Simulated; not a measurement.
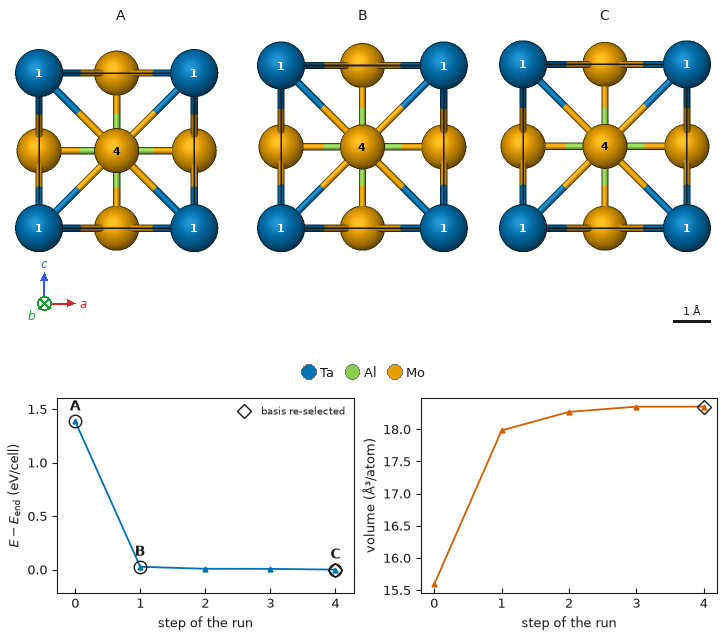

Frames of a relaxation of solid TaAlMo3 (a generated structure, set up in Pm-3m) (coarse preliminary run), marked on the history of the run. A ball-and-stick model of the cell of the calculation, seen along the b axis.

Theory: DFT PBE, scalar-relativistic, plane waves, PAW. (plane-wave cutoff 420 eV; k-point mesh 4 × 4 × 4; occupations gaussian; smearing width 0.1 eV; no spin polarisation; cell and atoms relaxed; force threshold 0.04 eV/Å; at most 70 steps)

> Describe the path.

The atoms keep their places relative to the cell (all moves are under 0.005 Å). The volume changes by +17.7 %, with a = b = c 4.272 → 4.510 Å (+5.6 %). Some distances before and after: Mo–Ta 3.021 → 3.189 Å, Mo–Mo 3.021 → 3.189 Å, Al–Mo 2.136 → 2.255 Å. The space group stays Pm-3m (No. 221). After 3 accepted moves (4 points after the start) the energy has fallen by 1.385 eV per cell of the calculation. All forces vanish by symmetry, so only the cell relaxes. The pressure goes from 36.84 to 0.11 GPa. The SCF was repeated once at an unchanged geometry on a basis and grid sized afresh for the cell, which shifted the energy by 7.2 meV per cell of the calculation at most. Cost: 5.1 s on 1 thread of Intel(R) Xeon(R) 6975P-C (Granite Rapids), with other jobs on the host, peak memory 0.43 GiB. Energy changes below include the shifts from bases selected anew. From step 0 to 1: volume +15.3 %, energy −1.359 eV per cell of the calculation. From step 1 to 4: volume +2.1 %, energy −26.4 meV per cell of the calculation.

| step | E − E(0), meV/atom | pressure, GPa | volume, Å³/atom | note |
| --- | --- | --- | --- | --- |
| 0 | 0.00 | 36.84 | 15.589 |  |
| 1 | -271.76 | 3.44 | 17.982 |  |
| 2 | -275.41 | 0.74 | 18.271 |  |
| 3 | -275.59 | 0.02 | 18.353 |  |
| 4 | -277.03 | 0.11 | 18.353 | same geometry, new basis |
